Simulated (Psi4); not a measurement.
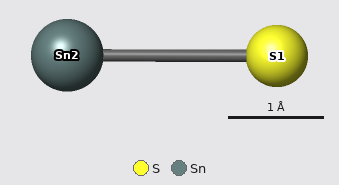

*The structure (ball-and-stick view, seen at a tilt; atoms are numbered from 1 in the order of the input). Sticks mark near contacts.*

Energy and gradient calculation, with input and output: SnS

System: SnS, SMILES [S][Sn].
Method: revB3LYP/STO-6G, RKS (Psi4 1.11).

Input file (ssn.py):
```python
import psi4

psi4.set_memory(1600000000)
psi4.set_num_threads(1)
psi4.core.set_output_file('psi4.out', False)

m = psi4.geometry("""
0 1
S
Sn 1 2.209026
units angstrom
""")

options = {'reference': 'rks', 'scf_type': 'pk', 'print_mos': True, 'screening': 'density'}
psi4.set_options(options)

e_tot = psi4.gradient('revb3lyp/STO-6G', molecule=m)
print('gradient / Eh bohr^-1')
print(e_tot.np.round(6))
```

Run on 1 thread of AMD EPYC 7571, 16 GiB of memory available, shared host.

Run as:
```bash
python ssn.py
```

The program's output:
```
gradient() will perform analytic gradient computation.

   => Loading Basis Set <=

    Name: STO-6G
    Role: ORBITAL
    Keyword: BASIS

         ---------------------------------------------------------
                                   SCF
                              RKS Reference
                        1 Threads,   1525 MiB Core
         ---------------------------------------------------------

  ==> Geometry <==

    Molecular point group: c2v
    Full point group: C_inf_v

    Geometry (in Angstrom), charge = 0, multiplicity = 1:

       Center              X                  Y                   Z               Mass
    ------------   -----------------  -----------------  -----------------  -----------------
         S            0.000000000000     0.000000000000    -1.743989129739    31.972071174400
         SN           0.000000000000     0.000000000000     0.465036870261   119.902201630000

  Running in c2v symmetry.

  Rotational constants: A = ************  B =      0.13686  C =      0.13686 [cm^-1]
  Rotational constants: A = ************  B =   4103.00293  C =   4103.00293 [MHz]
  Nuclear repulsion =  191.641822475606887

  Charge       = 0
  Multiplicity = 1
  Electrons    = 66
  Nalpha       = 33
  Nbeta        = 33

  ==> Algorithm <==

  SCF Algorithm Type is PK.
  DIIS enabled.
  MOM disabled.
  Fractional occupation disabled.
  Guess Type is SAD.
  Energy threshold   = 1.00e-08
  Density threshold  = 1.00e-08
  Integral threshold = 1.00e-12

  ==> Primary Basis <==

  Basis Set: STO-6G
    Blend: STO-6G
    Number of shells: 16
    Number of basis functions: 36
    Number of Cartesian functions: 38
    Spherical Harmonics?: true
    Max angular momentum: 2

  ==> DFT Potential <==

   => LibXC <=

    Version 7.1.2

   => Composite Functional: REVB3LYP <=

    revB3LYP Hyb-GGA Exchange-Correlation Functional

    Deriv               =              1
    GGA                 =           TRUE
    Meta                =          FALSE

    Exchange Hybrid     =           TRUE
    MP2 Hybrid          =          FALSE

   => Exchange Functionals <=

    0.1300   Slater exchange
    0.6700         Becke 88

   => Exact (HF) Exchange <=

    0.2000               HF

   => Correlation Functionals <=

    0.1600   Vosko, Wilk & Nusair (VWN5_RPA)
    0.8400   Lee, Yang & Parr

   => LibXC Density Thresholds  <==

    XC_HYB_GGA_XC_REVB3LYP:  1.00E-15

   => Molecular Quadrature <=

    Radial Scheme          =       TREUTLER
    Pruning Scheme         =           NONE
    Nuclear Scheme         =       TREUTLER

    Blocking Scheme        =         OCTREE
    BS radius alpha        =              1
    Pruning alpha          =              1
    Radial Points          =             75
    Spherical Points       =            302
    Total Points           =          39642
    Total Blocks           =            365
    Max Points             =            255
    Max Functions          =             35
    Weights Tolerance      =       1.00E-15
```

Outcome:

```tsv
quantity	value
outcome	refused by the program
```

Diagnosis:

Settings chosen away from the usual ones: print_mos set to true; screening set to density. The program refused the input: “Fatal Error: SCREENING=DENSITY has not been implemented for PK.”

Run time: the Psi4 run behind this (2 atoms in its input) lasted 2 s of wall time on one thread of AMD EPYC 7571. The machine was shared, so the time is rough.
